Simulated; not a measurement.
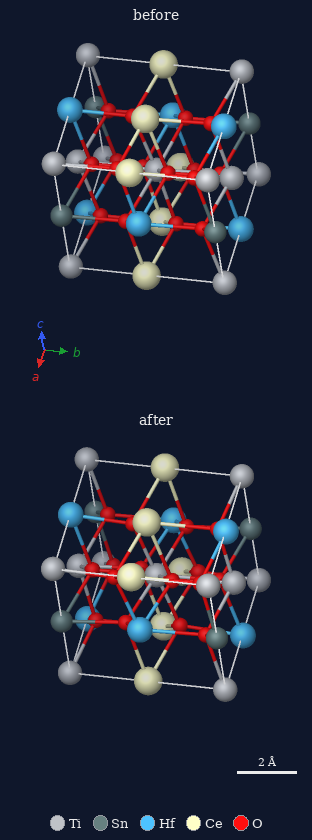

The structure of crystalline Ce₂Hf₂Ti₃SnO₁₆ (a generated structure, set up in P1) before (top) and after (bottom) a relaxation, at one scale.

A ball-and-stick model of the cell of the calculation, reduced to other axes, seen from a free direction. Lengths and directions refer to the drawn axes.

The calculation used DFT PBE+U, scalar-relativistic, plane waves, PAW. (plane-wave cutoff 420 eV; k-point mesh 4 × 4 × 4; occupations gaussian; smearing width 0.05 eV; U Ce 4.0, Ti 3.0 eV; no spin polarisation; cell and atoms relaxed; force threshold 0.03 eV/Å; at most 45 steps)

Q: What changed between the two?

A: The run was cut off at its time limit before the relaxation converged, so the last structure is only a point on the way. The atom that moves furthest relative to the cell is an O atom (0.20 Å along [3 −3 −2]). Largest moves by element: O 0.20 Å, Ti 0.06 Å, Ce 0.05 Å, Hf 0.03 Å, Sn 0.02 Å. Cell: a 7.218 → 7.269 Å (+0.7 %), b 7.218 → 7.288 Å (+1.0 %), c 7.218 → 7.284 Å (+0.9 %), β 60.0° → 60.1°, γ 60.0° → 59.8°. Volume +2.5 %. Near-neighbour distances that change, for instance: Ce–O 2.130 → 2.341 Å, Ce–O 2.213 → 2.418 Å, Ce–O 2.182 → 2.360 Å, Ce–O 2.200 → 2.374 Å. Among the angles between lasting bonds that change: Hf–O–Ti 107.9° → 118.1°, Ce–O–Ce 112.3° → 102.3°, Ti–O–Hf 108.5° → 116.6°. After 1 geometry step the energy has fallen by 2.071 eV per cell of the calculation. The largest force component goes from 3.4 to 0.89 eV/Å. The pressure goes from 5.68 to −3.70 GPa.

Run time: the PBE+U cell relaxation behind this (24 atoms in its input) was stopped at its time limit after 1.8 min of wall time on 8 threads of Arm Neoverse V1, with a peak memory of 2.9 GiB. Command: `dft run input.yaml --threads 8 --pin off --max-ram 14336MiB --backend cpu --events-out ev --progress --plain --runs-dir out`. The host was shared, so the time is rough. The program was a development build.
